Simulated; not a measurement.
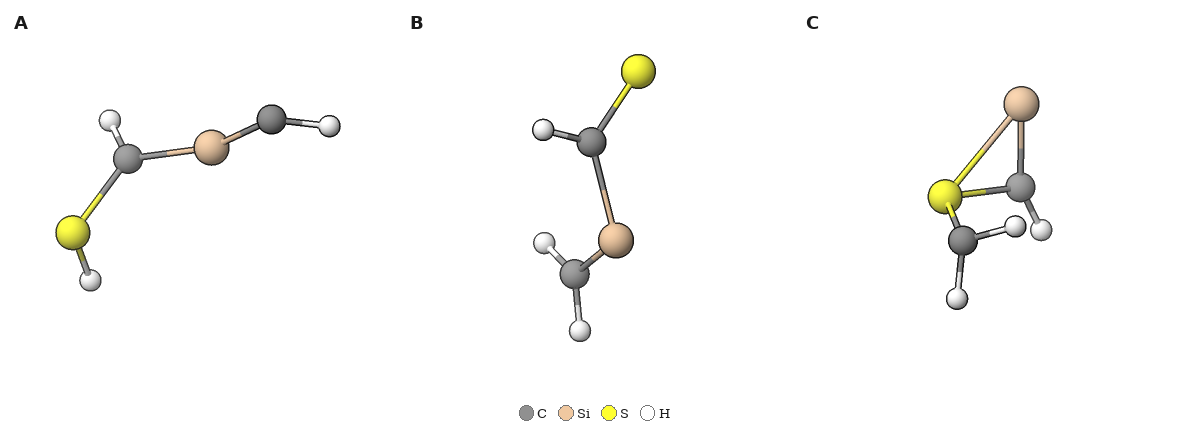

3 stationary structures of one formula. State: charge −1, singlet. Geometries: PBE0-D4/def2-TZVPD. Electronic energies: RHF-CCSD(T) (frozen core)/def2-TZVPPD, without zero-point energy. No frequency run is at hand to confirm each as a minimum. Each is one conformer, not always the lowest.

### Which structure is the most stable?

B is lowest (C1); C lies 30.6 kcal/mol above it (C1), A lies 46.1 kcal/mol above it (C1).

Run times: 3 timed runs behind this (CCSD(T)/def2-TZVPPD; inputs of 7 atoms) took 1.7 to 1.8 min of wall time each, on 2 threads of Arm Neoverse V2. The hosts were shared, and the program was a development build.
